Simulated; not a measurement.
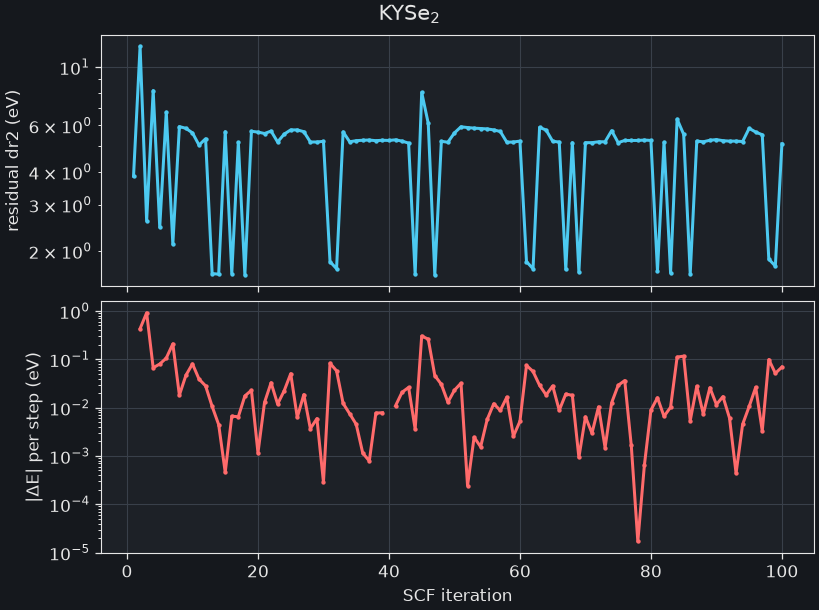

The plot shows the SCF iterations of a calculation: density residual dr2, step-to-step change of the Harris–Foulkes energy. Energy differences below 3 × 10⁻⁶ eV aren't drawn. The starting density is a sum of atomic densities corrected by a trained network.

KYSe₂ (4 atoms in the cell), run with an electronic-structure code.

```
crystal:
  lattice:
    - [4.3197464731, 0.0, 0.0]
    - [0.0, 4.3197464731, 0.0]
    - [0.0, 0.0, 5.8682761278]
  atoms:
    - { symbol: K, position: [0.0, 0.0, 0.0] }
    - { symbol: Se, position: [0.0, 0.0, 0.5] }
    - { symbol: "Y", position: [0.5, 0.5, 0.5] }
    - { symbol: Se, position: [0.5, 0.5, 0.0] }
kpoints:
  mp_grid: { grid: [1, 1, 1] }
hamiltonian:
  xc: pbe
scf:
  occupations: { method: fixed }
  n_extra_bands: 5
output:
  forces: true
  stress: true
  eigenvalues: true
```

Launched with:
```bash
dft run input.yaml --threads 4 --pin off --max-ram 3686MiB --backend cpu --events-out ev --progress --plain --runs-dir out
```

> Was self-consistency reached?

The run gave up at step 100 without converging. The residual never comes down: it stays between about 1.6 and 12.

> Read the residual at the first and at the last step drawn.

It starts near 4 and ends near 5 eV.

Cost: the run behind this (4 atoms in its input) lasted 1.5 s of wall time on 4 threads of Arm Neoverse V1. The host was shared, and the program was a development build.
